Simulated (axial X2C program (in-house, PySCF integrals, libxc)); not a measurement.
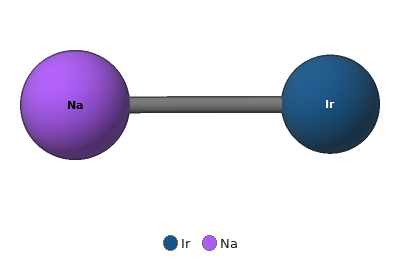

Fig. 1: The molecule at the reference distance of 3.020 Å.

Relativistic diatomic calculation, with input and output: IrNa⁺

System: IrNa⁺, single determinant with M_S = 3/2 and |Λ| = 0.
Method: LDA, spin-free X2C-1e, Ir dyall-cv3z, Na dyall-cv3z (cores contracted) (axial X2C program (in-house, PySCF integrals, libxc)).

**The input**
```
{"zs": [77, 11], "q": 1, "bas": ["dyall-cv3z", "dyall-cv3z"], "levels": ["PBE0", "HF", "LDA"], "cc": true, "r0": 2.77, "thr": -1.0, "nmax": 90, "npts": 10, "nst": 2, "ntry": 6}
```

The line is the task of a batch: nuclear charges, charge, bases, the levels to run, a first guess of the distance and further settings. This report covers LDA without spin-orbit coupling. The log is that of the reference distance 3.02 Å.

Hardware: 1 CPU thread, shared host.

Launched within a batch (the task file carries these settings):
```bash
python <driver script> task.json out
```

**The program's output**
```
spin-free X2C-1e  LDA
basis functions 250  fitting functions 1205  grid points 5087
iter        total energy     max residual
   1     -17980.085868947     1.43e+00
   2     -17980.103461772     2.17e-02
   3     -17980.077544145     4.77e-02
   4     -17980.099073062     2.02e-02
   5     -17980.105655513     3.36e-03
   6     -17980.105914835     8.67e-04
   7     -17980.105930892     5.15e-04
   8     -17980.105934367     2.97e-04
   9     -17980.105935790     5.25e-05
  10     -17980.105935812     3.97e-05
  11     -17980.105935835     1.12e-05
  12     -17980.105935836     3.55e-06
converged
one-electron -24953.31582591  Coulomb 7180.02807079  exact exchange 0.00000000  xc functional -355.23311371  nuclear repulsion 148.41493300
```

**The points of the curve**

| R (Å) | E (hartree) | dipole (D; origin at the first atom, positive when the second is positive) | highest filled (eV) | lowest empty (eV) |
| --- | --- | --- | --- | --- |
| 2.839 | −17980.106819 | 9.90 | −10.95 | −11.15 |
| 2.929 | −17980.106658 | 10.35 | −10.85 | −11.07 |
| 3.020 | −17980.105936 | 10.81 | −10.75 | −10.99 |
| 3.126 | −17980.104708 | 11.36 | −10.64 | −10.90 |
| 3.231 | −17980.103164 | 11.92 | −10.52 | −10.81 |

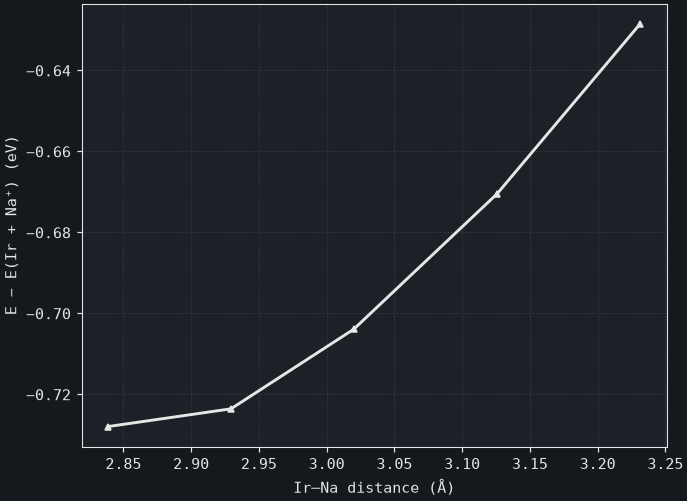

Fig. 2: Energy at 5 bond lengths, for one set of occupations held fixed; the line joins the points. The lowest point is at 2.84 Å, the end of the range, so no minimum is bracketed. The lowest point lies 0.73 eV below Ir + Na⁺.

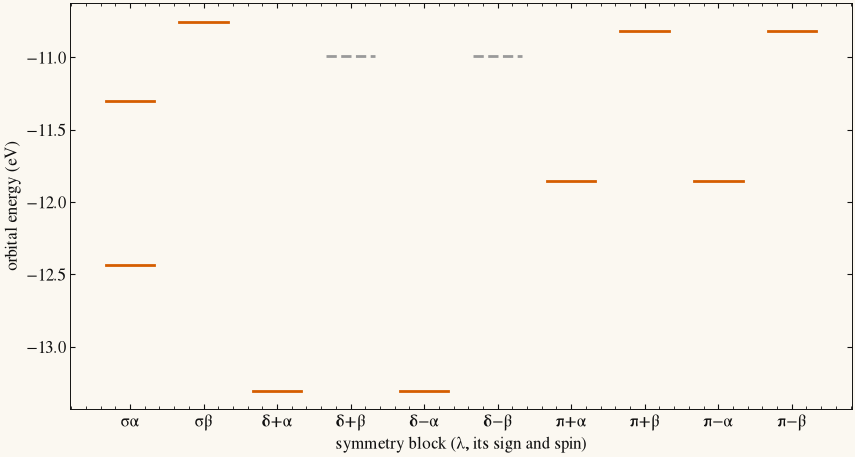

Fig. 3: Orbital energies near the frontier at 3.02 Å, filled (solid) and empty (dashed); a label such as π−α means λ = −1 and α spin. The highest filled orbital (σβ; 45 % Ir s, 31 % Ir d) lies at −10.75 eV, the lowest empty one (δ−β; 100 % Ir d) at −10.99 eV.

**Summary**

| quantity | value |
| --- | --- |
| outcome | converged |
| largest ⟨S²⟩ along the curve | 3.76 |
| wall time | 1.7 s |

**Notes**

To bear in mind: 5 of the 10 points asked for were kept; at every distance an empty level lies below a filled one, since the occupations are held fixed.
